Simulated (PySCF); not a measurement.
# C4H7N (SMILES CC1=CC1N): levels of theory compared

Wanted: a comparison of 6 runs (HF/STO-3G, HF/6-31G, CAM-B3LYP/STO-3G, PBE0/def2-SVP, B2PLYP/def2-SVPD, PBE0/aug-cc-pVDZ) of C4H7N. 

The calculation is run with PySCF 2.14.0.

### 1 The system as given

The species is C4H7N (12 atoms), meant as a singlet with charge 0. SMILES: `CC1=CC1N`. The shape is that of a GFN2-xTB optimisation. This is one conformer, not always the lowest.

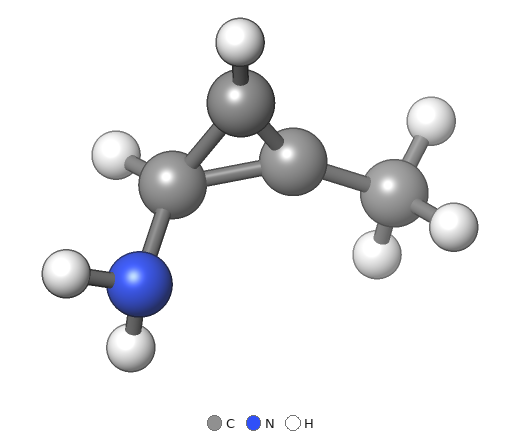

Viewed from a chosen angle; carbon grey, nitrogen blue, hydrogen white.

### 2 Energy and forces at HF/STO-3G (run 1)

job.py reads:

```python
# CC1=CC1N
from pyscf import gto, scf

system = gto.M(
    atom='''
C     -1.225920    -0.459120     1.335200
C     -0.237850     0.259570     0.520860
C      0.292180     1.363310     0.074070
C      0.902820     0.095290    -0.434780
N      0.604980    -0.311120    -1.788530
H     -1.155380    -0.141190     2.375930
H     -2.232010    -0.234900     0.981400
H     -1.065610    -1.534000     1.280150
H      0.321730     2.423150     0.020050
H      1.882930    -0.213630    -0.047490
H      1.281200     0.074560    -2.439770
H      0.630920    -1.321920    -1.877090
''',
    max_memory=1860,
    verbose=4,
    basis='sto-3g',
)

mf = scf.RHF(system)
mf.conv_tol = 1e-10
mf.kernel()
if not mf.converged:
    mf = mf.newton().run(mf.mo_coeff, mf.mo_occ)

e_final = mf.e_tot
print('E(%s) = %.9f' % ('HF', e_final))
grad = mf.nuc_grad_method().kernel()
dip = mf.dip_moment()
pop, q = mf.mulliken_pop()
```

Launch:

```bash
$ OMP_NUM_THREADS=1 python job.py
```

Log:

```text
PySCF version 2.14.0

[... 66 lines left out ...]
converged SCF energy = -207.304331199445
[... 12 lines left out ...]
Dipole moment(X, Y, Z, Debye):  0.60036, -0.42901,  0.80493
[... 45 lines left out ...]
charge of   11H =      0.14956
```

Run time: 4.8 s. Hardware: 1 thread of Intel Xeon at 2.50GHz (Skylake/Cascade Lake), shared host; peak memory 0.12 GiB.

### 3 Energy and forces at HF/6-31G (run 2)

job.py reads:

```python
from pyscf import gto

mol = gto.M(
    atom='''
C   -1.225920  -0.459120   1.335200
C   -0.237850   0.259570   0.520860
C    0.292180   1.363310   0.074070
C    0.902820   0.095290  -0.434780
N    0.604980  -0.311120  -1.788530
H   -1.155380  -0.141190   2.375930
H   -2.232010  -0.234900   0.981400
H   -1.065610  -1.534000   1.280150
H    0.321730   2.423150   0.020050
H    1.882930  -0.213630  -0.047490
H    1.281200   0.074560  -2.439770
H    0.630920  -1.321920  -1.877090
''',
    basis='6-31g',
    charge=0,
    max_memory=1860,
    verbose=4,
)

myscf = mol.RHF()
myscf.conv_tol = 1e-10
myscf.kernel()
if not myscf.converged:
    myscf = myscf.newton().run(myscf.mo_coeff, myscf.mo_occ)

energy = myscf.e_tot
print('E = %.10f Eh' % energy)
grad = myscf.nuc_grad_method().kernel()
myscf.analyze()
```

Launch:

```bash
$ OMP_NUM_THREADS=1 python job.py
```

Log:

```text
PySCF version 2.14.0

[... 88 lines left out ...]
Two-electron Coulomb Energy =          263.128109013194717
[... 13 lines left out ...]
MO #11  energy= -0.643415551715462 occ= 2
[... 11 lines left out ...]
MO #23  energy= 0.288233707236114  occ= 0
[... 11 lines left out ...]
MO #35  energy= 0.791946115058971  occ= 0
[... 11 lines left out ...]
MO #47  energy= 1.1631221204001    occ= 0
[... 11 lines left out ...]
MO #59  energy= 1.88235499651438   occ= 0
[... 74 lines left out ...]
Dipole moment(X, Y, Z, Debye):  0.73619, -0.58247,  0.88035
```

Wall time 12 s (1 thread of Intel Xeon at 2.50GHz (Skylake/Cascade Lake), shared host); peak memory 0.13 GiB.

Runs 3 to 5 aren't shown in full; the table further down has their settings and results.

### 4 Energy and forces at PBE0/aug-cc-pVDZ (run 6)

job.py reads:

```python
import pyscf.grad
from pyscf import gto, dft

molecule = gto.M(
    atom=[
    ('C', (-1.225920, -0.459120, 1.335200)),
    ('C', (-0.237850, 0.259570, 0.520860)),
    ('C', (0.292180, 1.363310, 0.074070)),
    ('C', (0.902820, 0.095290, -0.434780)),
    ('N', (0.604980, -0.311120, -1.788530)),
    ('H', (-1.155380, -0.141190, 2.375930)),
    ('H', (-2.232010, -0.234900, 0.981400)),
    ('H', (-1.065610, -1.534000, 1.280150)),
    ('H', (0.321730, 2.423150, 0.020050)),
    ('H', (1.882930, -0.213630, -0.047490)),
    ('H', (1.281200, 0.074560, -2.439770)),
    ('H', (0.630920, -1.321920, -1.877090)),
],
    max_memory=1860,
    charge=0,
    verbose=3,
    basis='aug-cc-pvdz',
)

mf = dft.RKS(molecule)
mf.xc = 'pbe0'
mf.conv_tol = 1e-10
mf.grids.level = 5
mf.kernel()
if not mf.converged:
    mf = mf.newton().run(mf.mo_coeff, mf.mo_occ)

e_tot = mf.e_tot
print('E(%s) = %.9f' % ('PBE0', e_tot))
grad = mf.Gradients().kernel()
mf.analyze()
```

Launch:

```bash
$ OMP_NUM_THREADS=1 python job.py
```

Log:

```text
converged SCF energy = -211.068441029678
[... 37 lines left out ...]
MO #28  energy= 0.0703273611286437 occ= 0
[... 29 lines left out ...]
MO #58  energy= 0.337095562637363  occ= 0
[... 29 lines left out ...]
MO #88  energy= 0.628383321681678  occ= 0
[... 29 lines left out ...]
MO #118 energy= 1.25026670211579   occ= 0
[... 29 lines left out ...]
MO #148 energy= 2.07189694768716   occ= 0
[... 29 lines left out ...]
MO #178 energy= 3.73525101263254   occ= 0
[... 13 lines left out ...]
Dipole moment(X, Y, Z, Debye):  0.35201, -0.48229,  0.77535
```

Run time: 4.3 min. Hardware: 1 thread of Intel Xeon at 2.50GHz (Skylake/Cascade Lake), shared host; peak memory 2.5 GiB.

### 5 All runs side by side

```
run             level  integration grid      task  energy (Eh)  dipole moment (D)  HOMO energy (eV)  LUMO energy (eV)  wall time
  1         HF/STO-3G                 –  gradient  -207.304331               1.09             -7.86              8.82      4.8 s
  2          HF/6-31G                 –  gradient  -209.792714               1.29             -9.29              4.94       12 s
  3  CAM-B3LYP/STO-3G                 5  gradient  -208.510813               1.08             -5.07              5.05       38 s
  4     PBE0/def2-SVP                 5  gradient  -210.889602               0.90             -6.39              0.65       78 s
  5  B2PLYP/def2-SVPD                 5    energy  -210.924632               0.98             -7.93              1.49       96 s
  6  PBE0/aug-cc-pVDZ                 5  gradient  -211.068441               0.98             -6.71             -0.04    4.3 min
```

### 6 Summary of results

```
                       quantity          value
            run 6: total energy  -211.06844 Eh
           run 6: dipole moment         0.98 D
             run 6: HOMO energy       -6.71 eV
             run 6: LUMO energy       -0.04 eV
           run 6: HOMO–LUMO gap        6.68 eV
run 6: largest force on an atom     0.897 eV/Å
```

In words: The dipole moment (its size) runs from 0.90 D (PBE0/def2-SVP) to 1.29 D (HF/6-31G). The two ends differ in method and basis. The HOMO–LUMO gap runs from 6.68 eV (PBE0/aug-cc-pVDZ) to 16.68 eV (HF/STO-3G). Totals of different functionals can't be ranked against each other. In runs 1, 3 the basis is minimal, so the values are rough. All runs together took 8.1 min, the longest 4.3 min.
